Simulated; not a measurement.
# Dielectric response of SrO (110) films, part 4 of 6

How well do thin rocksalt SrO (110) films screen a perpendicular field?

Plane-wave DFT, PBEsol, built-in PAW.

So far. Step 18 (Single point, 16 atoms, units 8, field -0.05 V/Å): The dipole is -0.0617 e·Å, and the gap on the mesh 1.806 eV. Step 19 (Response with the atoms held, 16 atoms, units 8): The induced dipole is that of a conductor 11.86 Å thick.

**20. Relaxing in the field, 16 atoms, units 8, field 0.05 V/Å**

This step: plane-wave DFT, PBEsol, built-in PAW.

The same pair of relaxations in the field for this thickness.

input.yaml reads:

```yaml
crystal:
  lattice:
    - [3.64867099, 0.0, 0.0]
    - [0.0, 5.16, 0.0]
    - [0.0, 0.0, 30.7703484682]
  atoms:
    - { symbol: Sr, position: [0.5, 0.5, 0.2978809502] }
    - { symbol: O, position: [0.5, 0.0, 0.3017431978] }
    - { symbol: Sr, position: [0.0, 0.0, 0.3514185134] }
    - { symbol: O, position: [0.0, 0.5, 0.3486049819] }
    - { symbol: Sr, position: [0.5, 0.5, 0.4126991172] }
    - { symbol: O, position: [0.5, 0.0, 0.4149106832] }
    - { symbol: Sr, position: [0.0, 0.0, 0.470411317] }
    - { symbol: O, position: [0.0, 0.5, 0.4685091534] }
    - { symbol: Sr, position: [0.5, 0.5, 0.5295886846] }
    - { symbol: O, position: [0.5, 0.0, 0.5314908467] }
    - { symbol: Sr, position: [0.0, 0.0, 0.587300884] }
    - { symbol: O, position: [0.0, 0.5, 0.5850893167] }
    - { symbol: Sr, position: [0.5, 0.5, 0.6485814876] }
    - { symbol: O, position: [0.5, 0.0, 0.651395017] }
    - { symbol: Sr, position: [0.0, 0.0, 0.7021190482] }
    - { symbol: O, position: [0.0, 0.5, 0.6982568011] }
kpoints:
  mp_grid: { grid: [8, 6, 1] }
hamiltonian:
  xc: pbesol
scf:
  occupations: { method: fixed }
  convergence: { dr2_threshold: 1.0e-10 }
efield:
  axis: 3
  dipole_correction: true
  ramp_position: 0.97
  ramp_width: 0.06
  amplitude: 0.05
relax:
  f_tol: 0.0006
  max_steps: 70
output:
  write_potential: true
  write_density: true
  volumetric_format: npy
```

Run with:

```console
dft run input.yaml --threads 4 --pin off --max-ram 16384MiB --backend cpu --events-out ev --progress --plain --runs-dir out
```

Numbers of over 12 decimals in the logs are rounded to 6 here.

What it wrote:

```text
[...]
Crystal: 16 atoms, lattice volume = 579.318 Å³
Basis set: ecut = 420 eV, 11323 PW (Γ), exchange–correlation on 50×72×432 points (8 copies of the dense FFT grid, shifted against one another)
Bands: 80, of which v1, the nominal top of the filled ones, is band 64 counted from 1 (63 counted from 0)
Symmetry: 4 space group operations
k-points: 20 of 48
[...]
- { symbol: O, position: [0.0, 0.500000, 0.468472] }
    - { symbol: Sr, position: [0.5, 0.500000, 0.529635] }
    - { symbol: O, position: [0.5, 0.0, 0.531442] }
    - { symbol: Sr, position: [0.0, 0.0, 0.587364] }
    - { symbol: O, position: [0.0, 0.500000, 0.585021] }
    - { symbol: Sr, position: [0.5, 0.500000, 0.648600] }
    - { symbol: O, position: [0.5, 0.0, 0.651380] }
    - { symbol: Sr, position: [0.0, 0.0, 0.702180] }
    - { symbol: O, position: [0.0, 0.500000, 0.698168] }
[key lines of the parts left out:]
SCF converged after 8 iterations
Free energy (F): -32446.009152 eV
Fermi energy:    2.177374 eV
Dipole field:    D = 0.023879 V/Å  (p = 0.076448 e·Å, saw-weighted, corrected)
```

Elapsed: 2.4 min, on 4 threads of Arm Neoverse V1, shared host; peak memory 1.4 GiB.

No atom moved by 0.005 Å in the relaxation.

The relaxation took 5 steps and lowered the energy by 3.7e-4 eV; the largest force on the free atoms ends at 3.8e-4 eV/Å.

The dipole is 0.0764 e·Å, and the gap on the mesh 1.929 eV.

**21. Field on, atoms free, 16 atoms, units 8, field -0.05 V/Å**

The opposite sign, again from the field-free geometry; the difference of the two cancels what relaxes without a field.

input.yaml, as its differences from that of step 20:

```diff
@@ -34,3 +34,3 @@
   ramp_width: 0.06
-  amplitude: 0.05
+  amplitude: -0.05
 relax:
```

What it wrote:

```text
[...]
Crystal: 16 atoms, lattice volume = 579.318 Å³
Basis set: ecut = 420 eV, 11323 PW (Γ), exchange–correlation on 50×72×432 points (8 copies of the dense FFT grid, shifted against one another)
Bands: 80, of which v1, the nominal top of the filled ones, is band 64 counted from 1 (63 counted from 0)
Symmetry: 4 space group operations
k-points: 20 of 48
[...]
- { symbol: O, position: [0.0, 0.500000, 0.468558] }
    - { symbol: Sr, position: [0.5, 0.500000, 0.529549] }
    - { symbol: O, position: [0.5, 0.0, 0.531528] }
    - { symbol: Sr, position: [0.0, 0.0, 0.587237] }
    - { symbol: O, position: [0.0, 0.500000, 0.585158] }
    - { symbol: Sr, position: [0.5, 0.500000, 0.648559] }
    - { symbol: O, position: [0.5, 0.0, 0.651396] }
    - { symbol: Sr, position: [0.0, 0.0, 0.702034] }
    - { symbol: O, position: [0.0, 0.500000, 0.698329] }
[key lines of the parts left out:]
SCF converged after 8 iterations
Free energy (F): -32446.009152 eV
Fermi energy:    2.177374 eV
Dipole field:    D = -0.023879 V/Å  (p = -0.076448 e·Å, saw-weighted, corrected)
```

Run time: 2.5 min. Hardware: 4 threads; peak memory 1.4 GiB; 9.7 min of CPU time.

Hardly anything moved in the relaxation; the energy changed by under 0.2 meV an atom.

The relaxation took 5 steps and lowered the energy by 3.7e-4 eV; the largest force on the free atoms ends at 3.8e-4 eV/Å.

The dipole is -0.0764 e·Å, and the gap on the mesh 1.929 eV.

**22. Response with the atoms relaxed, 16 atoms, units 8**

This step: plane-wave DFT, PBEsol, built-in PAW; response to a field along the normal, atoms relaxed.

The local field over applied field oscillates, so the rows of the table below give means over windows of 2 Å about each position, cut where the curve ends. Its maxima inside the range that stand out by 2 % of the span (Å: value): 11.1: 0.251, 15.4: 0.119, 19.7: 0.251. Its minima: 9.3: -0.174, 12.8: -0.0542, 17.9: -0.0542, 21.5: -0.174.

Local field over the applied field, running mean. From the potentials at -0.05 and 0.05 V/Å; running mean over 1.824 Å, taken twice. Local field over applied field against z; means over each step:

| z (Å) | local field over applied field |
| --- | --- |
| 6 | 0.949 |
| 8 | 0.412 |
| 10 | 0.00612 |
| 12 | 0.0922 |
| 14 | 0.0401 |
| 16 | 0.0922 |
| 18 | 0.00224 |
| 20 | 0.143 |
| 22 | 0.0703 |
| 24 | 0.858 |
| 26 | 0.988 |

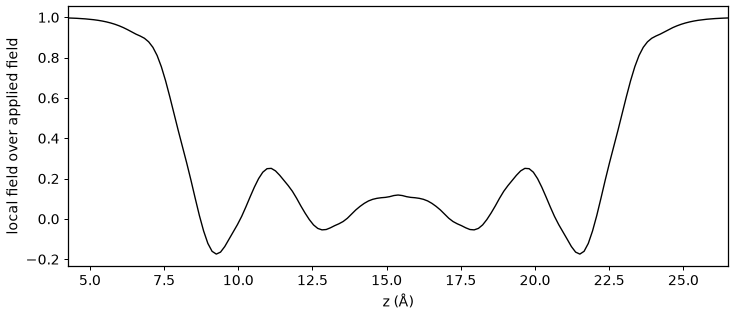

Local field over applied field, plotted against z.

The induced dipole is that of a conductor 14.70 Å thick.

**23. Relaxation, 18 atoms, units 9**

This step: plane-wave DFT, PBEsol, built-in PAW.

System of this step: SrO (110), 9 units. The cell holds 18 atoms: 9 Sr and 9 O. Its edges and angles: a = 3.649 Å, b = 5.160 Å, c = 32.595 Å, α = 90.0°, β = 90.0°, γ = 90.0°. It derives from SrO (rocksalt SrO). Vacuum lies along c.

The next thickness, treated alike, so that differences show the interior and the faces cancel.

input.yaml reads:

```yaml
crystal:
  lattice:
    - [3.64867099, 0.0, 0.0]
    - [0.0, 5.16, 0.0]
    - [0.0, 0.0, 32.5946839637]
  atoms:
    - { symbol: Sr, position: [0.5, 0.5, 0.2761186459] }
    - { symbol: O, position: [0.5, 0.0, 0.2761186459] }
    - { symbol: Sr, position: [0.0, 0.0, 0.3320889844] }
    - { symbol: O, position: [0.0, 0.5, 0.3320889844] }
    - { symbol: Sr, position: [0.5, 0.5, 0.388059323] }
    - { symbol: O, position: [0.5, 0.0, 0.388059323] }
    - { symbol: Sr, position: [0.0, 0.0, 0.4440296615] }
    - { symbol: O, position: [0.0, 0.5, 0.4440296615] }
    - { symbol: Sr, position: [0.5, 0.5, 0.5] }
    - { symbol: O, position: [0.5, 0.0, 0.5] }
    - { symbol: Sr, position: [0.0, 0.0, 0.5559703385] }
    - { symbol: O, position: [0.0, 0.5, 0.5559703385] }
    - { symbol: Sr, position: [0.5, 0.5, 0.611940677] }
    - { symbol: O, position: [0.5, 0.0, 0.611940677] }
    - { symbol: Sr, position: [0.0, 0.0, 0.6679110156] }
    - { symbol: O, position: [0.0, 0.5, 0.6679110156] }
    - { symbol: Sr, position: [0.5, 0.5, 0.7238813541] }
    - { symbol: O, position: [0.5, 0.0, 0.7238813541] }
kpoints:
  mp_grid: { grid: [8, 6, 1] }
hamiltonian:
  xc: pbesol
scf:
  occupations: { method: fixed }
  convergence: { dr2_threshold: 1.0e-09 }
efield:
  axis: 3
  dipole_correction: true
  ramp_position: 0.97
  ramp_width: 0.06
relax:
  f_tol: 0.003
  max_steps: 100
output:
  write_potential: true
  write_density: true
  volumetric_format: npy
```

What it wrote:

```text
[...]
Crystal: 18 atoms, lattice volume = 613.665 Å³
Basis set: ecut = 420 eV, 11997 PW (Γ), exchange–correlation on 50×72×450 points (8 copies of the dense FFT grid, shifted against one another)
Bands: 90, of which v1, the nominal top of the filled ones, is band 72 counted from 1 (71 counted from 0)
Symmetry: 4 space group operations
k-points: 20 of 48
[...]
- { symbol: O, position: [-1.2025723456559574e-19, 0.500000, 0.556213] }
    - { symbol: Sr, position: [0.5, 0.500000, 0.610009] }
    - { symbol: O, position: [0.5, 0, 0.608630] }
    - { symbol: Sr, position: [0, 0, 0.667946] }
    - { symbol: O, position: [-1.1216319367212036e-18, 0.500000, 0.670173] }
    - { symbol: Sr, position: [0.5, 0.500000, 0.718317] }
    - { symbol: O, position: [0.5, 0, 0.714980] }
[key lines of the parts left out:]
SCF converged after 6 iterations
Free energy (F): -36502.095572 eV
Fermi energy:    2.535227 eV
Dipole field:    D = 0.000000 V/Å  (p = 0.000000 e·Å, saw-weighted, corrected)
Work function:   Φ+ = 3.2357 eV   Φ− = 3.2358 eV
```

Elapsed: 3.7 min, on 4 threads; peak memory 1.6 GiB; 15 min of CPU time.

Step by step:

| step | energy less that of the first step (eV) | largest force component (eV/Å) |
| --- | --- | --- |
| 1 | 0.0000 | 0.9991 |
| 2 | -0.4752 | 0.3663 |
| 3 | -0.4553 | 0.5306 |
| 4 | -0.5412 | 0.0497 |
| 5 | -0.5420 | 0.0034 |
| 6 | -0.5420 | 0.0018 |

Relaxation step 3 was tried and not accepted.

The run keeps the 4 symmetry operations that it works with, so distortions that break them were not tested.

The atoms that moved most (Å):

| atom | dx | dy | dz | length |
| --- | --- | --- | --- | --- |
| O18 | 0.000 | 0.000 | -0.290 | 0.290 |
| O2 | 0.000 | 0.000 | 0.290 | 0.290 |
| Sr17 | 0.000 | 0.000 | -0.181 | 0.181 |
| Sr1 | 0.000 | 0.000 | 0.181 | 0.181 |
| O6 | 0.000 | 0.000 | 0.108 | 0.108 |
| O14 | 0.000 | 0.000 | -0.108 | 0.108 |
| O4 | 0.000 | 0.000 | -0.074 | 0.074 |
| O16 | 0.000 | 0.000 | 0.074 | 0.074 |

The relaxed structure:

```cif
data_structure
_symmetry_space_group_name_H-M 'P 1'
_symmetry_Int_Tables_number 1
_cell_length_a 3.6487
_cell_length_b 5.1600
_cell_length_c 32.5947
_cell_angle_alpha 90.000
_cell_angle_beta 90.000
_cell_angle_gamma 90.000
_cell_volume 613.66
loop_
_atom_site_label
_atom_site_type_symbol
_atom_site_fract_x
_atom_site_fract_y
_atom_site_fract_z
_atom_site_occupancy
Sr1 Sr 0.50000 0.50000 0.28168 1
O2 O 0.50000 0.00000 0.28502 1
Sr3 Sr 0.00000 0.00000 0.33205 1
O4 O 0.00000 0.50000 0.32983 1
Sr5 Sr 0.50000 0.50000 0.38999 1
O6 O 0.50000 0.00000 0.39137 1
Sr7 Sr 0.00000 0.00000 0.44445 1
O8 O 0.00000 0.50000 0.44379 1
Sr9 Sr 0.50000 0.50000 0.50000 1
O10 O 0.50000 0.00000 0.50000 1
Sr11 Sr 0.00000 0.00000 0.55555 1
O12 O 0.00000 0.50000 0.55621 1
Sr13 Sr 0.50000 0.50000 0.61001 1
O14 O 0.50000 0.00000 0.60863 1
Sr15 Sr 0.00000 0.00000 0.66795 1
O16 O 0.00000 0.50000 0.67017 1
Sr17 Sr 0.50000 0.50000 0.71832 1
O18 O 0.50000 0.00000 0.71498 1
```

The relaxation took 6 steps and lowered the energy by 0.54 eV; the largest force on the free atoms ends at 0.0018 eV/Å.

The gap is 1.97 eV, with the valence edge 3.24 eV and the conduction edge 1.26 eV under the upper vacuum level.

**24. Single point on the relaxed film, 18 atoms, units 9**

The next thickness, treated alike, so that differences show the interior and the faces cancel.

input.yaml reads:

```yaml
crystal:
  lattice:
    - [3.64867099, 0.0, 0.0]
    - [0.0, 5.16, 0.0]
    - [0.0, 0.0, 32.5946839637]
  atoms:
    - { symbol: Sr, position: [0.5, 0.5, 0.2816832045] }
    - { symbol: O, position: [0.5, 0.0, 0.2850199054] }
    - { symbol: Sr, position: [0.0, 0.0, 0.3320536837] }
    - { symbol: O, position: [0.0, 0.5, 0.3298271626] }
    - { symbol: Sr, position: [0.5, 0.5, 0.3899910038] }
    - { symbol: O, position: [0.5, 0.0, 0.3913699778] }
    - { symbol: Sr, position: [0.0, 0.0, 0.4444534306] }
    - { symbol: O, position: [0.0, 0.5, 0.4437871593] }
    - { symbol: Sr, position: [0.5, 0.5, 0.5000000011] }
    - { symbol: O, position: [0.5, 0.0, 0.5000000033] }
    - { symbol: Sr, position: [0.0, 0.0, 0.555546573] }
    - { symbol: O, position: [0.0, 0.5, 0.5562128425] }
    - { symbol: Sr, position: [0.5, 0.5, 0.6100089991] }
    - { symbol: O, position: [0.5, 0.0, 0.6086300247] }
    - { symbol: Sr, position: [0.0, 0.0, 0.6679463095] }
    - { symbol: O, position: [0.0, 0.5, 0.6701728357] }
    - { symbol: Sr, position: [0.5, 0.5, 0.7183167944] }
    - { symbol: O, position: [0.5, 0.0, 0.7149800889] }
kpoints:
  mp_grid: { grid: [8, 6, 1] }
hamiltonian:
  xc: pbesol
scf:
  occupations: { method: fixed }
  convergence: { dr2_threshold: 1.0e-09 }
efield:
  axis: 3
  dipole_correction: true
  ramp_position: 0.97
  ramp_width: 0.06
output:
  eigenvalues: true
  write_potential: true
  write_density: true
  volumetric_format: npy
```

What it wrote:

```text
[...]
Crystal: 18 atoms, lattice volume = 613.665 Å³
Basis set: ecut = 420 eV, 11997 PW (Γ)
Bands: 90, of which v1, the nominal top of the filled ones, is band 72 counted from 1 (71 counted from 0)
Symmetry: 4 space group operations
k-points: 20 of 48
[...]
k-point 0: bands = [... 68 lower, 2.3044, 2.3046, 2.5017, 2.5305, 4.5050, 4.5324, 5.3694, 5.7450, ... 14 higher]
  k-point 1: bands = [... 68 lower, 2.0581, 2.2047, 2.4724, 2.5012, 4.6624, 4.6812, 5.4923, 5.9174, ... 14 higher]
  k-point 2: bands = [... 68 lower, 1.9753, 2.1465, 2.4163, 2.4452, 5.0095, 5.0194, 5.7936, 6.2684, ... 14 higher]
  k-point 19: bands = [... 68 lower, 2.0201, 2.0480, 2.3191, 2.3200, 6.5219, 6.5223, 7.6339, 7.6719, ... 14 higher]
[key lines of the parts left out:]
SCF converged after 11 iterations
Free energy (F): -36502.096102 eV
Fermi energy:    2.535004 eV
Dipole field:    D = 0.000000 V/Å  (p = 0.000000 e·Å, saw-weighted, corrected)
Work function:   Φ+ = 3.2362 eV   Φ− = 3.2363 eV
```

The job ended after 59 s (4 threads; peak memory 2 GiB).

The gap is 1.97 eV, with the valence edge 3.24 eV and the conduction edge 1.27 eV under the upper vacuum level.

**25. Atoms held, 18 atoms, units 9, field 0.05 V/Å**

input.yaml, as its differences from that of step 24:

```diff
@@ -30,3 +30,3 @@
   occupations: { method: fixed }
-  convergence: { dr2_threshold: 1.0e-09 }
+  convergence: { dr2_threshold: 1.0e-10 }
 efield:
@@ -36,4 +36,4 @@
   ramp_width: 0.06
+  amplitude: 0.05
 output:
-  eigenvalues: true
   write_potential: true
```

What it wrote:

```text
[...]
Crystal: 18 atoms, lattice volume = 613.665 Å³
Basis set: ecut = 420 eV, 11997 PW (Γ)
Bands: 90, of which v1, the nominal top of the filled ones, is band 72 counted from 1 (71 counted from 0)
Symmetry: 4 space group operations
k-points: 20 of 48
[...]
k-point 0: bands = [... 68 lower, 2.2297, 2.3914, 2.4340, 2.5986, 4.3729, 4.6600, 5.3642, 5.6271, ... 14 higher]
  k-point 1: bands = [... 68 lower, 2.0608, 2.2320, 2.4047, 2.5692, 4.5245, 4.8150, 5.4876, 5.7928, ... 14 higher]
  k-point 2: bands = [... 68 lower, 1.9553, 2.1702, 2.3487, 2.5130, 4.8701, 5.1555, 5.7877, 6.1967, ... 14 higher]
  k-point 19: bands = [... 68 lower, 1.9528, 2.1158, 2.2292, 2.4093, 6.4087, 6.6347, 7.5675, 7.6113, ... 14 higher]
[key lines of the parts left out:]
SCF converged after 16 iterations
Free energy (F): -36502.097819 eV
Fermi energy:    2.598576 eV
Dipole field:    D = 0.020256 V/Å  (p = 0.068693 e·Å, saw-weighted, corrected)
```

It took 74 s on 4 threads; peak memory 1.9 GiB.

The dipole is 0.0687 e·Å, and the gap on the mesh 1.774 eV.

**26. Atoms held, 18 atoms, units 9, field -0.05 V/Å**

input.yaml, as its differences from that of step 25:

```diff
@@ -36,3 +36,3 @@
   ramp_width: 0.06
-  amplitude: 0.05
+  amplitude: -0.05
 output:
```

What it wrote:

```text
[...]
Crystal: 18 atoms, lattice volume = 613.665 Å³
Basis set: ecut = 420 eV, 11997 PW (Γ)
Bands: 90, of which v1, the nominal top of the filled ones, is band 72 counted from 1 (71 counted from 0)
Symmetry: 4 space group operations
k-points: 20 of 48
[...]
k-point 0: bands = [... 68 lower, 2.2297, 2.3914, 2.4340, 2.5986, 4.3729, 4.6600, 5.3642, 5.6271, ... 14 higher]
  k-point 1: bands = [... 68 lower, 2.0608, 2.2320, 2.4047, 2.5692, 4.5245, 4.8150, 5.4876, 5.7928, ... 14 higher]
  k-point 2: bands = [... 68 lower, 1.9553, 2.1702, 2.3487, 2.5130, 4.8701, 5.1555, 5.7877, 6.1967, ... 14 higher]
  k-point 19: bands = [... 68 lower, 1.9528, 2.1158, 2.2292, 2.4093, 6.4087, 6.6347, 7.5675, 7.6113, ... 14 higher]
[key lines of the parts left out:]
SCF converged after 16 iterations
Free energy (F): -36502.097819 eV
Fermi energy:    2.598576 eV
Dipole field:    D = -0.020256 V/Å  (p = -0.068693 e·Å, saw-weighted, corrected)
```

It took 73 s on 4 threads; peak memory 2 GiB; 4.7 min of CPU time.

The dipole is -0.0687 e·Å, and the gap on the mesh 1.774 eV.

**27. Response with the atoms held, 18 atoms, units 9**

This step: plane-wave DFT, PBEsol, built-in PAW; response to a field along the normal, atoms held.

Local field over the applied field, running mean. From the potentials at -0.05 and 0.05 V/Å; running mean over 1.824 Å, taken twice. Local field over applied field against z:

| z (Å) | local field over applied field |
| --- | --- |
| 6 | 0.950 |
| 8 | 0.525 |
| 10 | 0.176 |
| 12 | 0.283 |
| 14 | 0.245 |
| 16 | 0.264 |
| 18 | 0.253 |
| 20 | 0.269 |
| 22 | 0.212 |
| 24 | 0.344 |
| 26 | 0.885 |
| 28 | 0.994 |

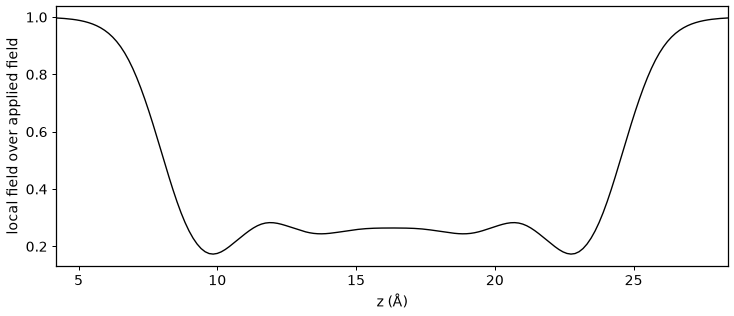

Local field over applied field against z.

The induced dipole is that of a conductor 13.20 Å thick.

**28. Relaxing the film, 24 atoms, units 12**

This step: plane-wave DFT, PBEsol, built-in PAW.

System of this step: SrO (110), 12 units. The cell holds 24 atoms: 12 Sr and 12 O. Cell: a = 3.649 Å, b = 5.160 Å, c = 38.068 Å, α = 90.0°, β = 90.0°, γ = 90.0°. It derives from SrO (rocksalt SrO). Vacuum lies along c.

The next thickness, treated alike, so that differences show the interior and the faces cancel.

input.yaml reads:

```yaml
crystal:
  lattice:
    - [3.64867099, 0.0, 0.0]
    - [0.0, 5.16, 0.0]
    - [0.0, 0.0, 38.0676904501]
  atoms:
    - { symbol: Sr, position: [0.5, 0.5, 0.2364209621] }
    - { symbol: O, position: [0.5, 0.0, 0.2364209621] }
    - { symbol: Sr, position: [0.0, 0.0, 0.2843444235] }
    - { symbol: O, position: [0.0, 0.5, 0.2843444235] }
    - { symbol: Sr, position: [0.5, 0.5, 0.332267885] }
    - { symbol: O, position: [0.5, 0.0, 0.332267885] }
    - { symbol: Sr, position: [0.0, 0.0, 0.3801913464] }
    - { symbol: O, position: [0.0, 0.5, 0.3801913464] }
    - { symbol: Sr, position: [0.5, 0.5, 0.4281148078] }
    - { symbol: O, position: [0.5, 0.0, 0.4281148078] }
    - { symbol: Sr, position: [0.0, 0.0, 0.4760382693] }
    - { symbol: O, position: [0.0, 0.5, 0.4760382693] }
    - { symbol: Sr, position: [0.5, 0.5, 0.5239617307] }
    - { symbol: O, position: [0.5, 0.0, 0.5239617307] }
    - { symbol: Sr, position: [0.0, 0.0, 0.5718851922] }
    - { symbol: O, position: [0.0, 0.5, 0.5718851922] }
    - { symbol: Sr, position: [0.5, 0.5, 0.6198086536] }
    - { symbol: O, position: [0.5, 0.0, 0.6198086536] }
    - { symbol: Sr, position: [0.0, 0.0, 0.667732115] }
    - { symbol: O, position: [0.0, 0.5, 0.667732115] }
    - { symbol: Sr, position: [0.5, 0.5, 0.7156555765] }
    - { symbol: O, position: [0.5, 0.0, 0.7156555765] }
    - { symbol: Sr, position: [0.0, 0.0, 0.7635790379] }
    - { symbol: O, position: [0.0, 0.5, 0.7635790379] }
kpoints:
  mp_grid: { grid: [8, 6, 1] }
hamiltonian:
  xc: pbesol
scf:
  occupations: { method: fixed }
  convergence: { dr2_threshold: 1.0e-09 }
efield:
  axis: 3
  dipole_correction: true
  ramp_position: 0.97
  ramp_width: 0.06
relax:
  f_tol: 0.003
  max_steps: 100
output:
  write_potential: true
  write_density: true
  volumetric_format: npy
```

What it wrote:

```text
[...]
Crystal: 24 atoms, lattice volume = 716.706 Å³
Basis set: ecut = 420 eV, 13975 PW (Γ), exchange–correlation on 50×72×512 points (8 copies of the dense FFT grid, shifted against one another)
Bands: 120, of which v1, the nominal top of the filled ones, is band 96 counted from 1 (95 counted from 0)
Symmetry: 4 space group operations
k-points: 20 of 48
[...]
- { symbol: O, position: [0.5, 0.0, 0.619593] }
    - { symbol: Sr, position: [-4.313265386208923e-18, 0.0, 0.665250] }
    - { symbol: O, position: [-6.8482459694638324e-18, 0.5, 0.663791] }
    - { symbol: Sr, position: [0.5, 0.5, 0.714804] }
    - { symbol: O, position: [0.5, 0.0, 0.716877] }
    - { symbol: Sr, position: [-9.69102947935572e-18, 0.0, 0.758001] }
    - { symbol: O, position: [-1.4862441866971156e-17, 0.5, 0.755025] }
[key lines of the parts left out:]
SCF converged after 7 iterations
Free energy (F): -48670.446397 eV
Fermi energy:    3.329036 eV
Dipole field:    D = -0.000000 V/Å  (p = -0.000000 e·Å, saw-weighted, corrected)
Work function:   Φ+ = 3.2508 eV   Φ− = 3.2508 eV
```

It took 7.3 min on 4 threads; peak memory 2.3 GiB.

The relaxation took 7 steps and lowered the energy by 0.56 eV; the largest force on the free atoms ends at 2.7e-4 eV/Å.

The gap is 2.00 eV, with the valence edge 3.25 eV and the conduction edge 1.25 eV under the upper vacuum level.

(Continued in part 5 of 6.)

[Logs are printed without paths, hosts, clocks, repeated set-up lines and the standing remarks that a program may print on its own settings, such as how far it seeks lower states.]

[Hosts, paths, dates, database ids (printed as entryN), source tags and the programs' standing remarks are cut or masked in the printed files.]

[Maps of the electrostatic potential energy from the program leave out the sawtooth potential of an applied field or a dipole correction, so their vacuum need not be flat; planar profiles and work functions include it.]
